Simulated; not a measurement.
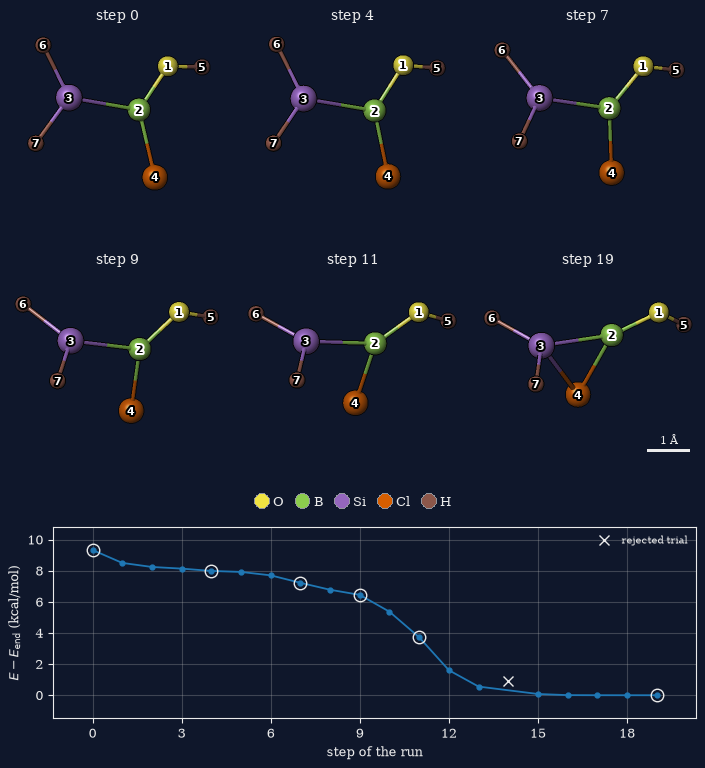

Frames of a relaxation of BSiH₃OCl (charge +1), marked on the history of the run. A ball-and-stick model, seen at a tilt.

Theory: RKS PBE0-D4/def2-TZVP. (force threshold 0.005 eV/Å; at most 200 steps)

> What happens along the run?

Cl4 moves most after the best rigid fit: 1.36 Å. Largest moves by element: Cl 1.36 Å, H 1.22 Å, O 0.59 Å, B 0.49 Å, Si 0.12 Å. Near-neighbour distances that change, for instance: Si3–Cl4 3.172 → 2.299 Å, B2–Cl4 1.734 → 1.887 Å, B2–Si3 2.009 → 1.940 Å, O1–B2 1.310 → 1.291 Å. Bond angles that change, for instance: Si3–B2–Cl4 115.7° → 73.8°, O1–B2–Si3 117.4° → 156.3°, H6–Si3–H7 109.9° → 119.0°. Groups turn about B2–Si3 by about 85°. The energy falls by 9.34 kcal/mol in 18 accepted moves (19 points after the start). Largest force component: 0.8 eV/Å at the start, 0.0016 eV/Å at the end. The line search rejected the trial step at point 14 of the run. From step 0 to 4: H atoms move most (0.21 Å), energy −1.35 kcal/mol. From step 4 to 7: H6 moves most (0.40 Å), energy −0.76 kcal/mol. From step 7 to 9: H6 moves most (0.39 Å), energy −0.78 kcal/mol. From step 9 to 11: Cl4 moves most (0.32 Å), energy −2.73 kcal/mol. From step 11 to 19: Cl4 moves most (0.35 Å), energy −3.72 kcal/mol.

| step | E − E(0), kcal/mol | largest force component, eV/Å | note |
| --- | --- | --- | --- |
| 0 | 0.00 | 0.7984 |  |
| 1 | -0.83 | 0.4246 |  |
| 2 | -1.09 | 0.1732 |  |
| 3 | -1.20 | 0.1044 |  |
| 4 | -1.35 | 0.1721 |  |
| 5 | -1.41 | 0.5341 |  |
| 6 | -1.63 | 0.2741 |  |
| 7 | -2.11 | 0.1679 |  |
| 8 | -2.56 | 0.3715 |  |
| 9 | -2.89 | 0.6712 |  |
| 10 | -3.97 | 0.5097 |  |
| 11 | -5.61 | 0.3830 |  |
| 12 | -7.73 | 0.4912 |  |
| 13 | -8.78 | 0.4490 |  |
| 14 | -8.45 | 0.9732 | rejected |
| 15 | -9.26 | 0.0875 |  |
| 16 | -9.33 | 0.0389 |  |
| 17 | -9.34 | 0.0201 |  |
| 18 | -9.34 | 0.0052 |  |
| 19 | -9.34 | 0.0016 |  |

The PBE0-D4/def2-TZVP relaxation behind this (7 atoms in its input) took 64 s of wall time on 2 threads of Arm Neoverse V1. Launch command: `dft run in.yaml --threads 2 --pin off --events-out ev --progress --plain --max-ram 4352MiB`. The host was shared with other jobs. The program was a development build.
